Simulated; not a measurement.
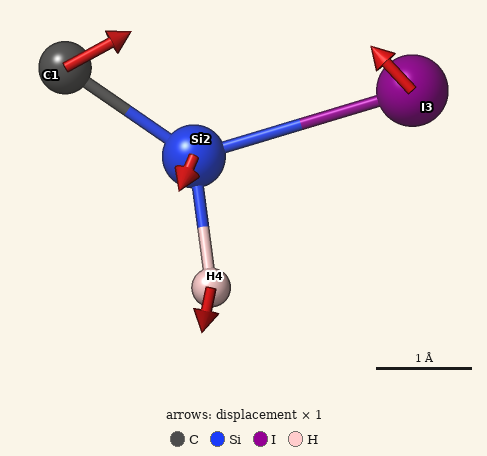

This is a relaxation of CHISi. The starting structure is drawn; red arrows show the displacements, at their true length. The two geometries are superimposed by the best rigid fit.

A ball-and-stick model, seen face on.

Theory: RKS PBE-D4/def2-SVP. Set-up: force threshold 0.03 eV/Å; at most 250 steps.

### What did the optimiser do to the structure, and how much energy did it gain?

After 12 accepted moves (13 points after the start) the energy has fallen by 0.928 eV. The largest force component goes from 4.4 to 0.014 eV/Å. The line search rejected the trial step at point 8 of the run, counted from 0. The largest move after the best rigid fit is that of C1, 0.80 Å. By element the largest moves are C 0.80 Å, I 0.65 Å, H 0.50 Å, Si 0.44 Å. Among the contacts that change: C1–I3 3.664 → 2.514 Å, Si2–I3 2.404 → 2.541 Å, C1–Si2 1.648 → 1.770 Å, Si2–H4 1.420 → 1.513 Å. Bond angles that change, for instance: C1–Si2–I3 128.5° → 68.7°, C1–Si2–H4 130.4° → 172.9°, I3–Si2–H4 98.6° → 118.3°. The run took 13 s on 2 threads of Arm Neoverse V2 (shared host).
